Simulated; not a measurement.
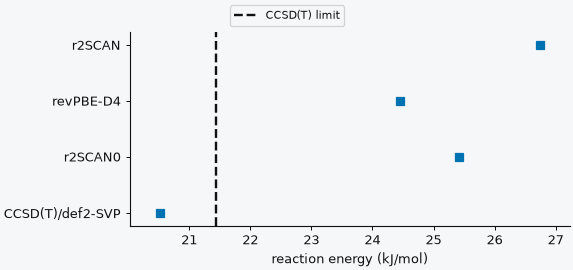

Electronic reaction energy of B₂SiH₆S (BB([SiH3])S) + CH₄BCl (CBCl) → B₂H₃Cl (BBCl) + CH₇BSSi (CB([SiH3])S) (SMILES in brackets) at several levels (functionals in def2-TZVPP unless a basis is named), isolated molecules at PBE0-D4 triple-zeta geometries, minima by their frequencies, no zero-point or thermal terms. The line is frozen-core CCSD(T) at the basis limit (MP2 extrapolated from triple and quadruple zeta, plus CCSD(T) less MP2 in a smaller set). No dispersion term is added to r2SCAN and r2SCAN0. The distance of CCSD(T)/def2-SVP to the limit includes basis error.

**Which level comes closest to the line (CCSD(T) limit), and which misses most?**

Closest CCSD(T)/def2-SVP (20.5 kJ/mol), against 21.4 kJ/mol; farthest r2SCAN (26.7 kJ/mol).

**Give the values.**

```tsv
level	kJ/mol	less CCSD(T) limit
r2SCAN	26.7	5.3
revPBE-D4	24.5	3.0
r2SCAN0	25.4	4.0
CCSD(T)/def2-SVP	20.5	−0.9
CCSD(T) limit	21.4	0.0
```
